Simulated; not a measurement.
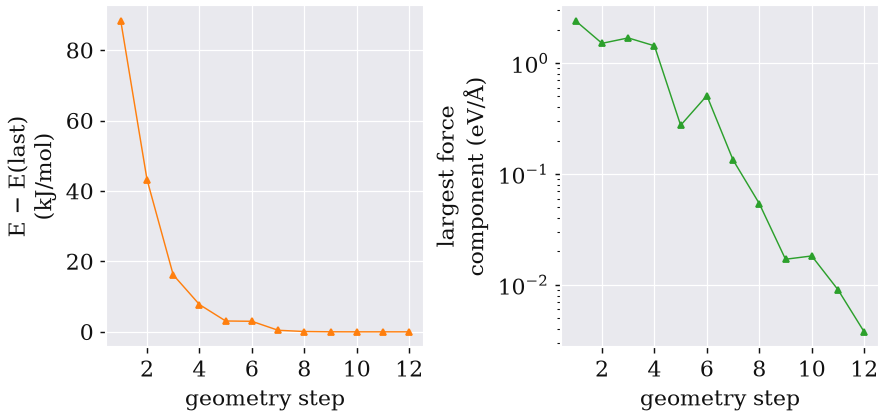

History of a geometry optimisation.

```
crystal:
  periodic: [false, false, false]
  atoms:
    - {symbol: Al, position_ang: [-1.974726, 0.055322, -0.509709]}
    - {symbol: N, position_ang: [-0.171835, -0.074050, 0.368903]}
    - {symbol: C, position_ang: [1.134586, 0.011168, -0.335935]}
    - {symbol: H, position_ang: [-0.541048, -0.984866, 0.034806]}
    - {symbol: H, position_ang: [-2.833683, 0.742973, 0.683549]}
    - {symbol: H, position_ang: [0.002083, 0.202514, 1.361338]}
    - {symbol: H, position_ang: [1.875177, -0.641816, 0.137281]}
    - {symbol: H, position_ang: [1.557097, 1.018992, -0.388194]}
    - {symbol: H, position_ang: [0.952348, -0.330236, -1.352038]}
basis:
  gaussian: {orbitals: def2-TZVP}
hamiltonian: {xc: pbe0, dispersion: d4}
relax: {f_tol: 0.005, max_steps: 200}
```

Command:
```bash
dft run in.yaml --threads 2 --pin off --events-out ev --progress --plain --max-ram 4352MiB
```

### How did it end, and what did it gain?

The optimisation met its thresholds at geometry 12, counting the start as the first. The energy fell by about 88 kJ/mol from the first step to the last. The largest force on an atom goes from about 2.4 eV/Å at the start to 4 × 10⁻³ eV/Å at the end.

The PBE0-D4/def2-TZVP run behind this (9 atoms in its input) needed 20 s of wall time on 2 threads of Intel Xeon Platinum 8488C. The host was shared, so the time is rough. The program was a development build.
